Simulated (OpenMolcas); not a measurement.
# C4F6 (hexafluoro-2-butyne), step by step

Aim: a series of 9 runs (HF/ANO-RCC-VDZ, CASSCF(10,10)/ANO-RCC-VDZ, MC-PDFT[trevPBE](10,10)/ANO-RCC-VDZ, CASPT2[IPEA 0](10,10)/ANO-RCC-VDZ, CASPT2(10,10)/ANO-RCC-VDZ, SC-NEVPT2(10,10)/ANO-RCC-VDZ) of C4F6. 

The results are computed with OpenMolcas 26.06.

1 further run of the same task is left out (it didn't finish).

## Step 1: The molecule

The species is C4F6 (10 atoms), meant as a singlet with charge 0. As SMILES, `FC(F)(F)C#CC(F)(F)F`. The shape is that of a PBE0-D4/def2-TZVP optimisation.

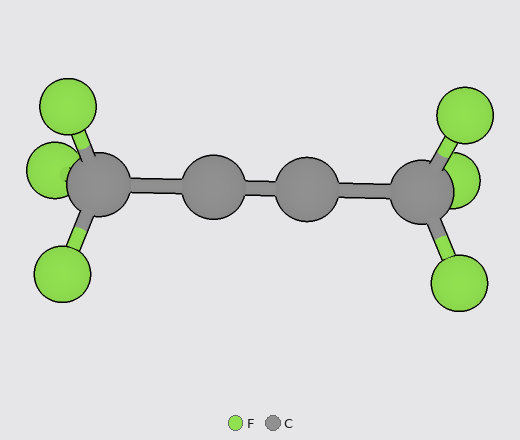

The structure, seen from a chosen angle (fluorine green, carbon grey).

## Step 2: A single-point energy at HF/ANO-RCC-VDZ (DKH2, RICD fitting) (run 1)

The input, step1.input:

```
>>> EXPORT MOLCAS_PRINT=2

&GATEWAY
  Coord
  10
  bohr
  F     -0.86536228    -4.86638492    -2.02376440
  C     -1.26747711    -2.48395050    -2.72738502
  F     -3.73527045    -2.19089178    -3.12354721
  F     -0.07368042    -2.10024161    -4.90922501
  C     -0.36577539    -0.71953212    -0.78873389
  C      0.36792968     0.71768019     0.78941419
  C      1.26757159     2.48387492     2.72740392
  F      2.23284370     1.24043513     4.69079157
  F     -0.61671212     3.92669971     3.56451480
  F      3.05595171     3.99231100     1.80051215
  Basis
  ANO-RCC-VDZ
  Group
  NoSym
  RICD

&SEWARD

&SCF
  PrOrbitals
  1 2
```

Command:

```console
export MOLCAS_MEM=1860
pymolcas step1.input > step1.log
```

What it wrote:

```text
--- Start Module: gateway ---
[...]
--- Stop Module: gateway /rc=_RC_ALL_IS_WELL_ ---
--- Start Module: seward ---
[...]
      Basis functions           90
--- Stop Module: seward /rc=_RC_ALL_IS_WELL_ ---
[...]
--- Start Module: scf ---
[...]
       Convergence after  10 Iterations
[...]
::    Total SCF energy                               -748.5898413106
[...]
      Total spin, S                                     0.0000000000
[...]
      Total electronic charge=   78.000000
      Total            charge=   -0.000000
[...]
      Dipole Moment (debye):
      Origin of the operator (angstrom)=   -0.0001    0.0000   -0.0000
                   X=  1.3715E-03               Y= -1.1804E-03               Z=  3.8386E-04           Total=  1.8498E-03
      Quadrupole Moment (debye*angstrom):
[...]
--- Stop Module: scf /rc=_RC_ALL_IS_WELL_ ---
[...]
```

It took 4.5 s on 1 thread of Intel Xeon Platinum 8375C at 2.90GHz (Ice Lake), shared host.

## Step 3: The vertical excitations at CASSCF(10,10)/ANO-RCC-VDZ (DKH2, RICD fitting, 4 states averaged) (run 2)

The input, step2.input:

```
* C4F6 CASSCF

&GATEWAY
 Coord
 10
 bohr
 F     -0.86536228    -4.86638492    -2.02376440
 C     -1.26747711    -2.48395050    -2.72738502
 F     -3.73527045    -2.19089178    -3.12354721
 F     -0.07368042    -2.10024161    -4.90922501
 C     -0.36577539    -0.71953212    -0.78873389
 C      0.36792968     0.71768019     0.78941419
 C      1.26757159     2.48387492     2.72740392
 F      2.23284370     1.24043513     4.69079157
 F     -0.61671212     3.92669971     3.56451480
 F      3.05595171     3.99231100     1.80051215
 Basis = ANO-RCC-VDZ
 Group = NoSym
 RICD

&SEWARD

&RASSCF
 FileOrb = $CurrDir/step1.ScfOrb
 Spin = 1
 Nactel = 10 0 0
 Inactive = 34
 Ras2 = 10
 CIRoot = 4 4 1
 OrbListing = Nothing
 OrbAppear = Compact
```

Command:

```console
export MOLCAS_MEM=1860
pymolcas step2.input > step2.log
```

What it wrote:

```text
--- Start Module: gateway ---
[...]
--- Stop Module: gateway /rc=_RC_ALL_IS_WELL_ ---
--- Start Module: seward ---
[...]
      Basis functions           90
--- Stop Module: seward /rc=_RC_ALL_IS_WELL_ ---
[...]
      Number of active orbitals                 10
[...]
      Spin quantum number                      0.0
[...]
      Active orbitals                           10
[...]
      Number of CSFs                         19404
[...]
      Number of root(s) required                 4
[...]
      Convergence after 13 iterations
[...]
      Natural orbitals and occupation numbers for root  1
      sym 1:   1.983533   1.979998   1.979093   1.926350   1.926349   0.074047   0.074047   0.019139   0.027112   0.010331
      Natural orbitals and occupation numbers for root  2
      sym 1:   1.988742   1.982158   1.980445   1.486041   1.485491   0.515387   0.514838   0.016812   0.020874   0.009213
      Natural orbitals and occupation numbers for root  3
      sym 1:   1.985648   1.979210   1.979924   1.490388   1.490833   0.512243   0.512688   0.017702   0.022008   0.009355
      Natural orbitals and occupation numbers for root  4
      sym 1:   1.985648   1.979210   1.979924   1.490449   1.490772   0.512304   0.512627   0.017702   0.022008   0.009355
      ************************************************************************************************************************
      *                                                    Final results                                                     *
[...]
::    RASSCF root number  1 Total energy:   -748.73079379
::    RASSCF root number  2 Total energy:   -748.42644038
::    RASSCF root number  3 Total energy:   -748.41052192
::    RASSCF root number  4 Total energy:   -748.41052072
[...]
      Total electronic charge=   78.000000
      Total            charge=   -0.000000
[...]
```

It took 17 s on 1 thread of Intel Xeon Platinum 8375C at 2.90GHz (Ice Lake), shared host.

The roots found:

| excited state | energy (eV) |
| --- | --- |
| 1 | 8.282 |
| 2 | 8.715 |
| 3 | 8.715 |

Runs 3 to 4 aren't shown in full; the table further down has their settings and results.

## Step 4: The excited states at CASPT2(10,10)/ANO-RCC-VDZ (DKH2, RICD fitting, ipea shift 0.25 Eh, pt2 variant XDW, 4 states averaged, sigma2 shift 0.3) (run 5)

The input, step5.inp:

```
&GATEWAY
  Coord
  10
  bohr
  F     -0.86536228    -4.86638492    -2.02376440
  C     -1.26747711    -2.48395050    -2.72738502
  F     -3.73527045    -2.19089178    -3.12354721
  F     -0.07368042    -2.10024161    -4.90922501
  C     -0.36577539    -0.71953212    -0.78873389
  C      0.36792968     0.71768019     0.78941419
  C      1.26757159     2.48387492     2.72740392
  F      2.23284370     1.24043513     4.69079157
  F     -0.61671212     3.92669971     3.56451480
  F      3.05595171     3.99231100     1.80051215
  Basis
  ANO-RCC-VDZ
  Group
  NoSym
  RICD

&SEWARD

&RASSCF
  FileOrb
  $CurrDir/step2.RasOrb
  Spin
  1
  Nactel
  10 0 0
  Inactive
  34
  Ras2
  10
  CIRoot
  4 4 1
  OrbListing
  Nothing
  OrbAppear
  Compact

&CASPT2
  XMultistate
  all
  DWMS
  10
  DWType
  2
  IPEA
  0.25
  Sig2
  0.3

&RASSI
  NrOfJobIphs
  1 all
  IphNames
  JOBMIX
  EJob
```

Command:

```console
export MOLCAS_MEM=1860
pymolcas step5.inp > step5.log
```

What it wrote:

```text
--- Start Module: gateway ---
[...]
      Basis functions           90
[...]
      Number of active orbitals                 10
[...]
      Spin quantum number                      0.0
[...]
      Active orbitals                           10
[...]
      Number of CSFs                         19404
[...]
      Number of root(s) required                 4
[...]
      Convergence after  5 iterations
[...]
      Natural orbitals and occupation numbers for root  1
      sym 1:   1.983532   1.979998   1.979094   1.926346   1.926346   0.074050   0.074051   0.019138   0.027114   0.010331
      Natural orbitals and occupation numbers for root  2
      sym 1:   1.988742   1.982158   1.980446   1.486040   1.485490   0.515387   0.514838   0.016811   0.020874   0.009213
      Natural orbitals and occupation numbers for root  3
      sym 1:   1.985648   1.979210   1.979925   1.490387   1.490832   0.512244   0.512689   0.017702   0.022009   0.009355
      Natural orbitals and occupation numbers for root  4
      sym 1:   1.985647   1.979210   1.979925   1.490448   1.490771   0.512305   0.512627   0.017702   0.022009   0.009355
      ************************************************************************************************************************
      *                                                    Final results                                                     *
[...]
::    RASSCF root number  1 Total energy:   -748.73079674
::    RASSCF root number  2 Total energy:   -748.42643974
[...]
      Total electronic charge=   78.000000
      Total            charge=   -0.000000
[...]
::    RASSI State    1     Total energy:    -749.62335325825734
::    RASSI State    2     Total energy:    -749.32725159102733
::    RASSI State    3     Total energy:    -749.31501467093199
::    RASSI State    4     Total energy:    -749.31499146602823
[...]
```

Wall time 73 s (1 thread of Intel Xeon Platinum 8375C at 2.90GHz (Ice Lake), shared host).

The roots found:

| excited state | energy (eV) | strength |
| --- | --- | --- |
| 1 | 8.057 | 0.0000 |
| 2 | 8.390 | 0.0000 |
| 3 | 8.391 | 0.0000 |

Runs 6 to 8 aren't shown in full; the table further down has their settings and results.

## Step 5: A calculation of the kind “spin-orbit” at CASSCF(10,10)/ANO-RCC-VDZ (DKH2, RICD fitting, 4 states averaged, second multiplicity 3, second roots 3) (run 9)

The input, step9.input:

```
>>> EXPORT MOLCAS_PRINT=2

&GATEWAY
 COORD
 10
 bohr
 F     -0.86536228    -4.86638492    -2.02376440
 C     -1.26747711    -2.48395050    -2.72738502
 F     -3.73527045    -2.19089178    -3.12354721
 F     -0.07368042    -2.10024161    -4.90922501
 C     -0.36577539    -0.71953212    -0.78873389
 C      0.36792968     0.71768019     0.78941419
 C      1.26757159     2.48387492     2.72740392
 F      2.23284370     1.24043513     4.69079157
 F     -0.61671212     3.92669971     3.56451480
 F      3.05595171     3.99231100     1.80051215
 BASIS
 ANO-RCC-VDZ
 GROUP
 NoSym
 RICD
 AMFI
 ANGMOM
 0.0 0.0 0.0

&SEWARD

&RASSCF
 FILEORB
 $CurrDir/step2.RasOrb
 SPIN
 1
 NACTEL
 10 0 0
 INACTIVE
 34
 RAS2
 10
 CIROOT
 4 4 1
 ORBLISTING
 Nothing
 ORBAPPEAR
 Compact
>>> COPY $Project.JobIph JOB001

&RASSCF
 FILEORB
 $CurrDir/step2.RasOrb
 SPIN
 3
 NACTEL
 10 0 0
 INACTIVE
 34
 RAS2
 10
 CIROOT
 3 3 1
 ORBLISTING
 Nothing
 ORBAPPEAR
 Compact
>>> COPY $Project.JobIph JOB002

&RASSI
 NROFJOBIPHS
 2 all
 SPINORBIT
 SOCOUPLING
 0
```

Command:

```console
export MOLCAS_MEM=1860
pymolcas step9.input > step9.log
```

What it wrote:

```text
--- Start Module: gateway ---
[...]
      Basis functions           90
[...]
      Number of active orbitals                 10
[...]
      Spin quantum number                      0.0
[...]
      Active orbitals                           10
[...]
      Number of CSFs                         19404
[...]
      Number of root(s) required                 4
[...]
      Convergence after  5 iterations
[...]
      Natural orbitals and occupation numbers for root  1
      sym 1:   1.983532   1.979998   1.979094   1.926346   1.926346   0.074050   0.074051   0.019138   0.027114   0.010331
      Natural orbitals and occupation numbers for root  2
      sym 1:   1.988742   1.982158   1.980446   1.486040   1.485490   0.515387   0.514838   0.016811   0.020874   0.009213
      Natural orbitals and occupation numbers for root  3
      sym 1:   1.985648   1.979210   1.979925   1.490387   1.490832   0.512244   0.512689   0.017702   0.022009   0.009355
      Natural orbitals and occupation numbers for root  4
      sym 1:   1.985647   1.979210   1.979925   1.490448   1.490771   0.512305   0.512627   0.017702   0.022009   0.009355
      ************************************************************************************************************************
      *                                                    Final results                                                     *
[...]
::    RASSCF root number  1 Total energy:   -748.73079674
::    RASSCF root number  2 Total energy:   -748.42643974
[...]
--- Start Module: rasscf ---
[...]
      Convergence after  9 iterations
[...]
::    SO-RASSI State   10     Total energy:    -748.47150024471557
::    SO-RASSI State   11     Total energy:    -748.42643969876497
::    SO-RASSI State   12     Total energy:    -748.41052045066817
::    SO-RASSI State   13     Total energy:    -748.41051925147212
[...]
```

Wall time 33 s (1 thread of Intel Xeon Platinum 8375C at 2.90GHz (Ice Lake), shared host).

The roots found:

| excited state | energy (eV) | strength | label |
| --- | --- | --- | --- |
| 1 | 5.509 | 0.0000 | triplet |
| 2 | 7.055 | 0.0000 | triplet |
| 3 | 7.055 | 0.0000 | triplet |
| 4 | 8.282 | 0.0000 | singlet |
| 5 | 8.715 | 0.0000 | singlet |
| 6 | 8.715 | 0.0000 | singlet |

## Step 6: Overview of the runs

| run | level | starting guess | task | partner | energy (Eh) | dipole moment (D) of the reference | wall time |
| --- | --- | --- | --- | --- | --- | --- | --- |
| 1 | HF/ANO-RCC-VDZ (DKH2, RICD fitting) | – | energy | base | -748.589841 | 0.00 | 4.5 s |
| 2 | CASSCF(10,10)/ANO-RCC-VDZ (DKH2, RICD fitting, 4 states averaged) | orbitals of step 1 | excited | base | -748.730794 | 0.00 | 17 s |
| 3 | MC-PDFT[trevPBE](10,10)/ANO-RCC-VDZ (DKH2, RICD fitting, 4 states averaged) | orbitals of step 2 | excited | base | -751.807706 | – | 18 s |
| 4 | CASPT2[IPEA 0](10,10)/ANO-RCC-VDZ (DKH2, RICD fitting, ipea shift 0 Eh, pt2 variant MS, 4 states averaged, sigma1 shift 0.2) | orbitals of step 2 | excited | base | -749.624672 | 0.00 | 75 s |
| 5 | CASPT2(10,10)/ANO-RCC-VDZ (DKH2, RICD fitting, ipea shift 0.25 Eh, pt2 variant XDW, 4 states averaged, sigma2 shift 0.3) | orbitals of step 2 | excited | base | -749.623353 | 0.00 | 73 s |
| 6 | SC-NEVPT2(10,10)/ANO-RCC-VDZ (DKH2, RICD fitting, pt2 variant SC-NEVPT2) | orbitals of step 2 | energy | rattled | -749.599210 | 0.72 | 20 s |
| 7 | CASPT2(10,10)/ANO-RCC-VDZ (DKH2, RICD fitting, ipea shift 0.25 Eh, pt2 variant SS) | orbitals of step 2 | energy | triplet | -749.418773 | 0.00 | 21 s |
| 8 | CASSCF(10,10)/ANO-RCC-VDZ (DKH2, RICD fitting, 4 states averaged) | orbitals of step 2 | excited | base | -748.730797 | 0.00 | 20 s |
| 9 | CASSCF(10,10)/ANO-RCC-VDZ (DKH2, RICD fitting, 4 states averaged, second multiplicity 3, second roots 3) | orbitals of step 2 | spin-orbit | base | -748.730797 | – | 33 s |

## Step 7: Summary of results

```
                                                                           quantity          value
                  run 9, CASSCF(10,10)/ANO-RCC-VDZ: energy of the lowest of 7 roots  -748.73080 Eh
run 9, CASSCF(10,10)/ANO-RCC-VDZ: lowest excitation energy within this active space        5.51 eV
```

All runs together took 4.7 min, the longest 75 s.
